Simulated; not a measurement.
# Stretching the linear Ru chain, part 2 of 3

Wanted: energy, moment and open channels of the linear Ru chain from 12 % compression to 30 % stretch.

DFT LDA, plane waves, PAW; relaxation of a chain's period (the session's first sound run).

So far. Step 2 (The relaxed wire): The cell's length comes to 2.138 Å with no moment. That is -21 % against the start, more than a small adjustment.

## Step 3: At a set period, period over the relaxed period 0.88, k-mesh 1×1×43

This step: DFT LDA, plane waves, PAW; channels and complex bands of a perfect chain.

The period is set to 0.88 times the relaxed one: shorter bonds widen the bands.

The cell differs from the one that the last finished run ended in (c 2.138 → 1.882 Å).

input.yaml reads:

```yaml
crystal:
  lattice:
    - [7.5, 0.0, 0.0]
    - [0.0, 7.5, 0.0]
    - [0.0, 0.0, 1.8818560962]
  atoms:
    - { symbol: Ru, position: [0.5, 0.5, 0.0], spin: 2.0 }
magnetization:
  spin_polarized: true
kpoints:
  mp_grid: { grid: [1, 1, 43] }
scf:
  occupations: { method: fermi_dirac, width: 0.05 }
hamiltonian:
  xc: lda
output:
  transmission:
    e_range: [-2, 2]
    de: 0.035
    kmesh: [1, 1]
    reduced_basis: true
    leads: [[0, 0]]
  stress: true
```

Command:

```console
> dft run input.yaml --threads 4 --pin off --max-ram 8192MiB --backend cpu --events-out ev --progress --plain --runs-dir out
```

Numbers of over 12 decimals in the logs are rounded to 6 here.

Log:

```text
[...]
Crystal: 1 atoms, lattice volume = 105.854 Å³
Basis set: ecut = 420 eV, 2047 PW (Γ)
Bands: 13, of which v1, the nominal top of the filled ones, is band 8 counted from 1 (7 counted from 0)
Symmetry: 16 space group operations
[...]
k-points: 22 of 43
[...]
Starting moments: Σ|m| = 2 μB on 1 of 1 site
[...]
SCF iter  11: F=-5752.268302 eV  HF=-5752.268302 eV  |F-HF|=2.73e-12  |Δ(HF+E_count)|=  3.64e-12  Δρ=6.76e-9 (↑6.76e-9 ↓3.67e-9)  dr2=7.18e-14  dr2_m=1.09e-14  M=-0.000 μB ∫|m|=0.000 μB  ethr=1.00e-12  ⟨swp⟩=1.9  Hψ=1440  notcnv=0
SCF 1 converged in 11 iterations: F = -5752.268302 eV  dr2 = 7.18e-14
[...]
transmission: 6 of 36 steps passed
transmission: 9 of 36 steps passed
[...]
transmission: 36 of 36 steps passed
SCF converged after 11 iterations
Magnetization: -0.0000 μB (8.0000 up, 8.0000 down)
Absolute magnetization: 0.0000 μB (∫|ρ↑−ρ↓|, with the PAW one-centre terms)
[...]
Per-site moments (μB) at R_I (Å): [(-7.881208903139207e-8, 0.776266)]
Free energy (F): -5752.268302 eV
[...]
Internal energy: -5752.256959 eV  (E = F + TS)
E sigma→0 (E₀):  -5752.262631 eV
Entropy (-TS):   -0.011343 eV (-11.343 meV/atom)
Fermi energy:    -1.332940 eV
[...]
--- Stress (GPa, compression-positive) ---
       -0.197392       0.000000       0.000000
        0.000000      -0.197392       0.000000
        0.000000       0.000000      35.588296
  P = ⅓ Tr σ = 11.7312 GPa (117.312 kbar)
--- Band table (eV; the first three rows and the last of 44) ---
  k-point 0 ↑: bands = [... 4 lower, -10.0603, -4.3525, -4.3470, -3.4575, 0.8842, 0.8842, 3.1820, 3.6784, ... 1 higher]
  k-point 1 ↑: bands = [... 4 lower, -9.9707, -4.3381, -4.3326, -3.4296, 0.8571, 0.8571, 3.2052, 3.5996, ... 1 higher]
  k-point 2 ↑: bands = [... 4 lower, -9.7056, -4.2951, -4.2897, -3.3455, 0.7608, 0.7608, 3.2749, 3.4015, ... 1 higher]
  k-point 21 ↓: bands = [... 4 lower, -8.9619, -8.9619, -0.8860, -0.8854, 2.2581, 7.0622, 11.3071, 11.3071, ... 1 higher]
--- Transmission ---
  basis      : 497 plane waves across, 3 finite elements along
  points     : 1, standing for a mesh of 1 x 1
  filling    : by the input's occupations and mesh, since the crystals that have channels conduct as metals do. If one of these is a semiconductor, that mesh has misplaced its level
  energies   : 115 from -2.000000 to 1.990000 eV about the Fermi level, 0.035000 eV apart; the leads are filled to 0.000000 eV, and channels, transmission and decay are at -0.005000 eV
  crystal 0  : Ru1, at the sites [0, 0], period 1.8819 Å: whole cells are its period
    offset         : up to 0.0000 Å between an atom of the period and one for which it stands
    filled         : 6.7 meV under the level at which it is neutral
    channels       : 6.000000e0 up, 6.000000e0 down
    conductance    : 8.2646e14 S/m² at 300 K; may be off by some 0.0 % by where its bands' edges are placed, 0.0 % from the distance to neutral
```

The job ended after 20 s (4 threads of Arm Neoverse V1, shared host; peak memory 0.45 GiB; 68 s of CPU time).

In the SCF lines HF is the Harris–Foulkes energy and dr2 the Hartree energy of the density residual, in eV; the loop may stop once dr2 is under the threshold and the program's other checks hold. Hψ counts applications of the Hamiltonian.

This step gave:

| Quantity | Value |
| --- | --- |
| energy at zero smearing | -5752.2626 eV |
| channels at the energy nearest the Fermi level, spin up | 6 |
| channels at the energy nearest the Fermi level, spin down | 6 |
| conductance of the lead as this run defines it | 6.000 G₀ |
| band gap | 0 eV |

Table of open channels of the lead by energy, zero at the Fermi level:

```csv
energy (eV),spin up,spin down
-2.000,6,6
-1.790,6,6
-1.615,6,6
-1.405,6,6
-1.195,6,6
-0.985,6,6
-0.810,6,6
-0.600,6,6
-0.390,6,6
-0.215,6,6
-0.005,6,6
0.205,6,6
0.415,6,6
0.590,4,4
0.800,4,4
1.010,4,4
1.185,4,4
1.395,4,4
1.605,4,4
1.815,4,4
```

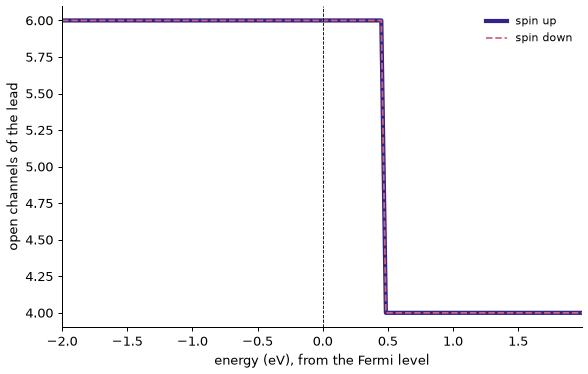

Open channels of the lead, plotted against energy.

At the computed energy nearest the Fermi level there are 6 spin-up and 6 spin-down channels, and the thermal average gives 6.00 G₀.

## Step 4: At a set period, period over the relaxed period 0.92, k-mesh 1×1×41

The period is set to 0.92 times the relaxed one: shorter bonds widen the bands.

The cell differs from the one that the last finished run ended in (c 1.882 → 1.967 Å).

Edit input.yaml of step 3 so:

```diff
@@ -4,3 +4,3 @@
     - [0.0, 7.5, 0.0]
-    - [0.0, 0.0, 1.8818560962]
+    - [0.0, 0.0, 1.9673950096]
   atoms:
@@ -10,3 +10,3 @@
 kpoints:
-  mp_grid: { grid: [1, 1, 43] }
+  mp_grid: { grid: [1, 1, 41] }
 scf:
```

Log:

```text
[...]
Crystal: 1 atoms, lattice volume = 110.666 Å³
Basis set: ecut = 420 eV, 2159 PW (Γ)
Bands: 13, of which v1, the nominal top of the filled ones, is band 8 counted from 1 (7 counted from 0)
Symmetry: 16 space group operations
[...]
k-points: 21 of 41
[...]
Starting moments: Σ|m| = 2 μB on 1 of 1 site
[...]
--- Transmission ---
  basis      : 497 plane waves across, 3 finite elements along
  points     : 1, standing for a mesh of 1 x 1
[...]
crystal 0  : Ru1, at the sites [0, 0], period 1.9674 Å: whole cells are its period
[...]
filled         : 18.4 meV over the level at which it is neutral
    channels       : 6.000000e0 up, 6.000000e0 down
[...]
[key lines of the parts left out:]
SCF converged after 11 iterations
Magnetization: -0.0000 μB (8.0000 up, 8.0000 down)
Free energy (F): -5753.053465 eV
Fermi energy:    -1.640658 eV
P = ⅓ Tr σ = 6.1403 GPa (61.403 kbar)
```

The job ended after 20 s (4 threads; peak memory 0.46 GiB; 69 s of CPU time).

At the computed energy nearest the Fermi level there are 6 spin-up and 6 spin-down channels, and the thermal average gives 6.00 G₀.

## Step 5: At a set period, period over the relaxed period 0.96, k-mesh 1×1×39

The period is set to 0.96 times the relaxed one: shorter bonds widen the bands.

The cell differs from the one that the last finished run ended in (c 1.967 → 2.053 Å).

Edit input.yaml of step 4 so:

```diff
@@ -4,3 +4,3 @@
     - [0.0, 7.5, 0.0]
-    - [0.0, 0.0, 1.9673950096]
+    - [0.0, 0.0, 2.0529339231]
   atoms:
@@ -10,3 +10,3 @@
 kpoints:
-  mp_grid: { grid: [1, 1, 41] }
+  mp_grid: { grid: [1, 1, 39] }
 scf:
```

Log:

```text
[...]
Crystal: 1 atoms, lattice volume = 115.478 Å³
Basis set: ecut = 420 eV, 2247 PW (Γ)
Bands: 13, of which v1, the nominal top of the filled ones, is band 8 counted from 1 (7 counted from 0)
Symmetry: 16 space group operations
[...]
k-points: 20 of 39
[...]
Starting moments: Σ|m| = 2 μB on 1 of 1 site
[...]
--- Transmission ---
  basis      : 497 plane waves across, 3 finite elements along
  points     : 1, standing for a mesh of 1 x 1
[...]
crystal 0  : Ru1, at the sites [0, 0], period 2.0529 Å: whole cells are its period
[...]
filled         : 22.6 meV under the level at which it is neutral
    channels       : 6.000000e0 up, 6.000000e0 down
[...]
[key lines of the parts left out:]
SCF converged after 12 iterations
Magnetization: -0.0000 μB (8.0000 up, 8.0000 down)
Free energy (F): -5753.430367 eV
Fermi energy:    -1.936580 eV
P = ⅓ Tr σ = 2.3625 GPa (23.625 kbar)
```

It took 19 s on 4 threads; peak memory 0.44 GiB; 62 s of CPU time.

At the computed energy nearest the Fermi level there are 6 spin-up and 6 spin-down channels, and the thermal average gives 6.00 G₀.

## Step 6: The chain at a fixed length, period over the relaxed period 1, k-mesh 1×1×38

The period is set to 1.0 times the relaxed one, as the point of reference.

Edit input.yaml of step 5 so:

```diff
@@ -4,3 +4,3 @@
     - [0.0, 7.5, 0.0]
-    - [0.0, 0.0, 2.0529339231]
+    - [0.0, 0.0, 2.1384728365]
   atoms:
@@ -10,3 +10,3 @@
 kpoints:
-  mp_grid: { grid: [1, 1, 39] }
+  mp_grid: { grid: [1, 1, 38] }
 scf:
```

Log:

```text
[...]
Crystal: 1 atoms, lattice volume = 120.289 Å³
Basis set: ecut = 420 eV, 2351 PW (Γ)
Bands: 13, of which v1, the nominal top of the filled ones, is band 8 counted from 1 (7 counted from 0)
Symmetry: 16 space group operations
[...]
k-points: 20 of 38
[...]
Starting moments: Σ|m| = 2 μB on 1 of 1 site
[...]
--- Transmission ---
  basis      : 497 plane waves across, 3 finite elements along
  points     : 1, standing for a mesh of 1 x 1
[...]
crystal 0  : Ru1, at the sites [0, 0], period 2.1385 Å: whole cells are its period
[...]
filled         : 12.7 meV under the level at which it is neutral
    channels       : 6.000000e0 up, 6.000000e0 down
[...]
[key lines of the parts left out:]
SCF converged after 15 iterations
Magnetization: -0.0000 μB (8.0000 up, 8.0000 down)
Free energy (F): -5753.538500 eV
Fermi energy:    -2.131226 eV
P = ⅓ Tr σ = -0.1228 GPa (-1.228 kbar)
```

Elapsed: 20 s, on 4 threads; peak memory 0.46 GiB; 68 s of CPU time.

Table of open channels of the lead by energy, zero at the Fermi level:

```csv
energy (eV),spin up,spin down
-2.0000,3,3
-1.7550,3,3
-1.5100,5,5
-1.2650,6,6
-0.9850,6,6
-0.7400,6,6
-0.4950,6,6
-0.2500,6,6
-0.0050,6,6
0.2400,6,6
0.4850,4,4
0.7650,4,4
1.0100,4,4
1.2550,4,4
1.5000,4,4
1.7450,4,4
```

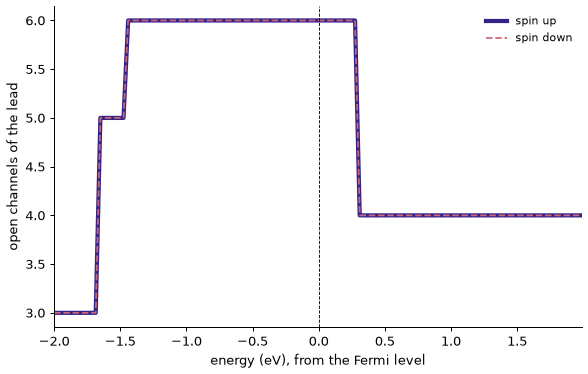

Open channels of the lead, plotted against energy.

At the computed energy nearest the Fermi level there are 6 spin-up and 6 spin-down channels, and the thermal average gives 6.00 G₀.

## Step 7: At a set period, period over the relaxed period 1.04, k-mesh 1×1×36

The period is set to 1.04 times the relaxed one: longer bonds narrow the bands.

The cell differs from the one that the last finished run ended in (c 2.138 → 2.224 Å).

Edit input.yaml of step 6 so:

```diff
@@ -4,3 +4,3 @@
     - [0.0, 7.5, 0.0]
-    - [0.0, 0.0, 2.1384728365]
+    - [0.0, 0.0, 2.22401175]
   atoms:
@@ -10,3 +10,3 @@
 kpoints:
-  mp_grid: { grid: [1, 1, 38] }
+  mp_grid: { grid: [1, 1, 36] }
 scf:
```

Log:

```text
[...]
Crystal: 1 atoms, lattice volume = 125.101 Å³
Basis set: ecut = 420 eV, 2463 PW (Γ)
Bands: 13, of which v1, the nominal top of the filled ones, is band 8 counted from 1 (7 counted from 0)
Symmetry: 16 space group operations
[...]
k-points: 19 of 36
[...]
Starting moments: Σ|m| = 2 μB on 1 of 1 site
[...]
--- Transmission ---
  basis      : 497 plane waves across, 3 finite elements along
  points     : 1, standing for a mesh of 1 x 1
[...]
crystal 0  : Ru1, at the sites [0, 0], period 2.2240 Å: whole cells are its period
[...]
filled         : 22.2 meV over the level at which it is neutral
    channels       : 4.000000e0 up, 6.000000e0 down
[...]
[key lines of the parts left out:]
SCF converged after 11 iterations
Magnetization: 0.9307 μB (8.4654 up, 7.5346 down)
Free energy (F): -5753.475906 eV
Fermi energy:    -2.286947 eV
P = ⅓ Tr σ = -1.4179 GPa (-14.179 kbar)
```

It took 18 s on 4 threads; peak memory 0.42 GiB.

At the computed energy nearest the Fermi level there are 4 spin-up and 6 spin-down channels, and the thermal average gives 5.03 G₀. The change of length costs 0.061 eV a cell and leaves an absolute moment of 0.93 μB a cell.

Between step 3 and this run (period over the relaxed period 1.04 and k-mesh 1×1×36) the value for the conductance of the lead as this run defines it moves from 6.00 G₀ to 5.03 G₀ (-16 %).

## Step 8: The chain at a fixed length, period over the relaxed period 1.08, k-mesh 1×1×35

The period is set to 1.08 times the relaxed one: longer bonds narrow the bands.

The cell differs from the one that the last finished run ended in (c 2.224 → 2.310 Å).

Edit input.yaml of step 7 so:

```diff
@@ -4,3 +4,3 @@
     - [0.0, 7.5, 0.0]
-    - [0.0, 0.0, 2.22401175]
+    - [0.0, 0.0, 2.3095506635]
   atoms:
@@ -10,3 +10,3 @@
 kpoints:
-  mp_grid: { grid: [1, 1, 36] }
+  mp_grid: { grid: [1, 1, 35] }
 scf:
```

Log:

```text
[...]
Crystal: 1 atoms, lattice volume = 129.912 Å³
Basis set: ecut = 420 eV, 2527 PW (Γ)
Bands: 13, of which v1, the nominal top of the filled ones, is band 8 counted from 1 (7 counted from 0)
Symmetry: 16 space group operations
[...]
k-points: 18 of 35
[...]
Starting moments: Σ|m| = 2 μB on 1 of 1 site
[...]
--- Transmission ---
  basis      : 497 plane waves across, 3 finite elements along
  points     : 1, standing for a mesh of 1 x 1
[...]
crystal 0  : Ru1, at the sites [0, 0], period 2.3096 Å: whole cells are its period
[...]
filled         : 7.4 meV under the level at which it is neutral
    channels       : 4.000000e0 up, 6.000000e0 down
[...]
[key lines of the parts left out:]
SCF converged after 9 iterations
Magnetization: 1.1662 μB (8.5831 up, 7.4169 down)
Free energy (F): -5753.316491 eV
Fermi energy:    -2.392938 eV
P = ⅓ Tr σ = -2.3633 GPa (-23.633 kbar)
```

The job ended after 15 s (4 threads; peak memory 0.42 GiB).

At the computed energy nearest the Fermi level there are 4 spin-up and 6 spin-down channels, and the thermal average gives 5.00 G₀. The change of length costs 0.220 eV a cell and leaves an absolute moment of 1.17 μB a cell.

Between step 3 and this run (period over the relaxed period 1.08 and k-mesh 1×1×35) the value for the conductance of the lead as this run defines it moves from 6.00 G₀ to 5.00 G₀ (-17 %).

## Step 9: At a set period, period over the relaxed period 1.13, k-mesh 1×1×34

The period is set to 1.13 times the relaxed one: longer bonds narrow the bands.

The cell differs from the one that the last finished run ended in (c 2.310 → 2.416 Å).

Edit input.yaml of step 8 so:

```diff
@@ -4,3 +4,3 @@
     - [0.0, 7.5, 0.0]
-    - [0.0, 0.0, 2.3095506635]
+    - [0.0, 0.0, 2.4164743053]
   atoms:
@@ -10,3 +10,3 @@
 kpoints:
-  mp_grid: { grid: [1, 1, 35] }
+  mp_grid: { grid: [1, 1, 34] }
 scf:
```

Log:

```text
[...]
Crystal: 1 atoms, lattice volume = 135.927 Å³
Basis set: ecut = 420 eV, 2633 PW (Γ)
Bands: 13, of which v1, the nominal top of the filled ones, is band 8 counted from 1 (7 counted from 0)
Symmetry: 16 space group operations
[...]
k-points: 18 of 34
[...]
Starting moments: Σ|m| = 2 μB on 1 of 1 site
[...]
--- Transmission ---
  basis      : 497 plane waves across, 3 finite elements along
  points     : 1, standing for a mesh of 1 x 1
[...]
crystal 0  : Ru1, at the sites [0, 0], period 2.4165 Å: whole cells are its period
[...]
filled         : 7.2 meV under the level at which it is neutral
    channels       : 4.000000e0 up, 6.000000e0 down
[...]
[key lines of the parts left out:]
SCF converged after 9 iterations
Magnetization: 1.2762 μB (8.6381 up, 7.3619 down)
Free energy (F): -5753.021174 eV
Fermi energy:    -2.502400 eV
P = ⅓ Tr σ = -3.0769 GPa (-30.769 kbar)
```

The job ended after 15 s (4 threads; peak memory 0.42 GiB).

The open channels of the lead by energy, zero at the Fermi level:

```csv
energy (eV),spin up,spin down
-2.000,3,3
-1.510,3,3
-0.985,6,3
-0.495,6,6
-0.005,4,6
0.485,4,6
1.010,3,4
1.500,1,4
```

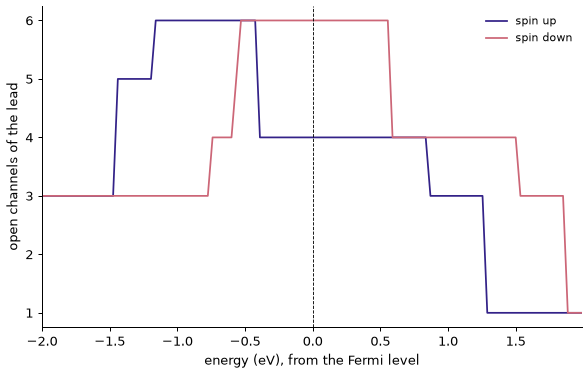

Open channels of the lead, plotted against energy.

At the computed energy nearest the Fermi level there are 4 spin-up and 6 spin-down channels, and the thermal average gives 5.00 G₀. The change of length costs 0.515 eV a cell and leaves an absolute moment of 1.28 μB a cell.

[end of part 2 of 3]

[Logs are printed without paths, hosts, clocks, repeated set-up lines and the standing remarks that a program may print on its own settings, such as how far it seeks lower states.]

[Hosts, paths, dates, database ids (printed as entryN), source tags and the programs' standing remarks are cut or masked in the printed files.]
